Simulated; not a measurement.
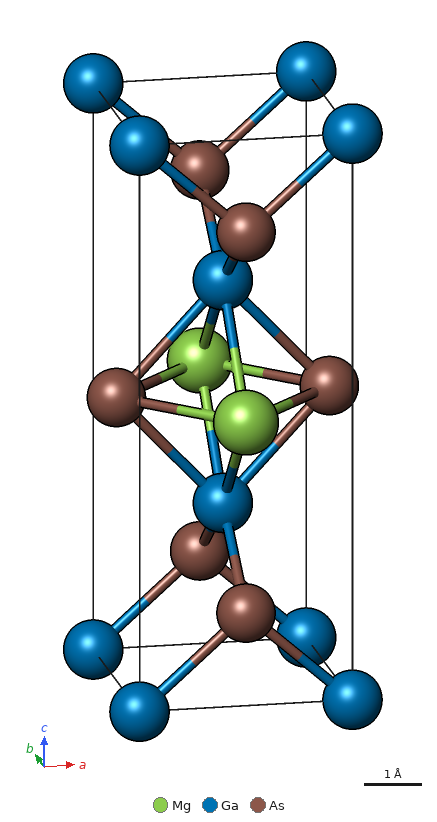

Crystal structure, ball-and-stick style, seen slightly off an axis. Lines trace the edges of the conventional unit cell. Cell: a = 3.85 Å, b = 4.09 Å, c = 10.43 Å, α = 90.00°, β = 90.00°, γ = 90.00°.

The structure was taken from a structure type filled with these elements by a generator (whether the compound takes this form wasn't checked). Earlier steps of the study may have refined or changed the cell and positions. It went into a calculation with the program.

What is this?

Answer. The formula is MgGa3As3. The symmetry is that of Pmmm (No. 47), on a primitive orthorhombic lattice. The cell comprises 1 formula unit: 1 Mg, 3 Ga, 3 As. The coordination shell of Mg holds four Ga and four As in a distorted cubic arrangement (about 2.9 Å to Ga, 2.8 Å to As). Ga takes two kinds of site: 2t with four As and two Mg (about 2.5 to 2.8 Å to As, 2.9 Å to Mg); 1a with four As in a distorted square planar arrangement at about 2.6 Å. As takes two kinds of site: 2s with four Ga in a distorted tetrahedral arrangement at about 2.5 to 2.6 Å; 1g with four Mg and four Ga in a distorted cubic arrangement (about 2.8 Å to Mg, 2.8 Å to Ga). The bonds build a three-dimensional framework.

All computed values are from DFT PBE, scalar-relativistic, plane waves, PAW. Settings: plane-wave cutoff 420 eV, k-grid 10×10×4, Gaussian smearing of 0.1 eV, no spin polarisation.

Is it conducting or gapped at this level?

Answer. A metal: bands cross the Fermi level.

What charge does Bader's analysis assign to each element?

Answer. Mg +1.54 e; Ga +0.21 to +0.51 e; As -1.31 to -0.59 e.

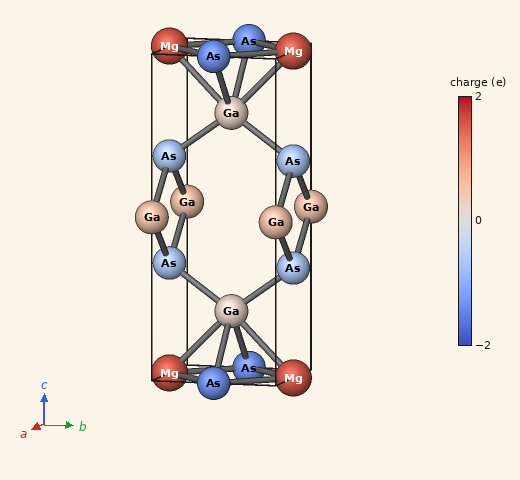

The atoms coloured by those charges. The run's cell of 7 atoms is drawn, so axes and origin can differ from the first picture.

Is this the optimised geometry for these settings?

Answer. Yes. All forces vanish to within 0.01 eV/Å. The pressure is 0.0 GPa, close to zero.
